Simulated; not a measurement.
# Where the states of amorphous As₂S₃ lie

Amorphous As₂S₃. The cell has 120 atoms. It was melted and quenched with a machine-learned potential, then relaxed with the functional used here. Calculated with the PBEsol functional (a plane-wave cutoff of 420 eV and the Γ point alone). The curves show what each element contributes.

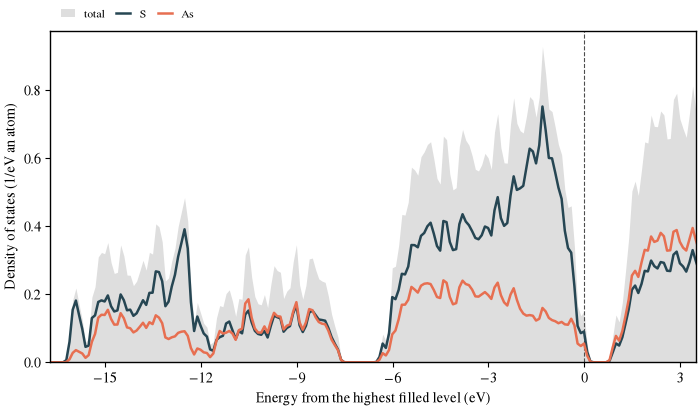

The gap between the highest filled and the lowest empty level is 0.9 eV. Only the Γ point was run; other k-points may narrow this a little. The uppermost 1.5 eV of filled states are mostly S p (about 80 %), then As p (15 %). In the first eV above the gap, As p has the largest share (about 50 %). PBEsol as a rule gives too small a gap. This cell is one sample of the disorder; single levels at the edges of the gap, and with them its width, differ from sample to sample.

Run time: 1.8 min on 4 threads of Arm Neoverse V2, shared host (SCF and DOS, PBEsol, As2S3, 120 atoms, k-mesh 1×1×1, cutoff 420 eV).
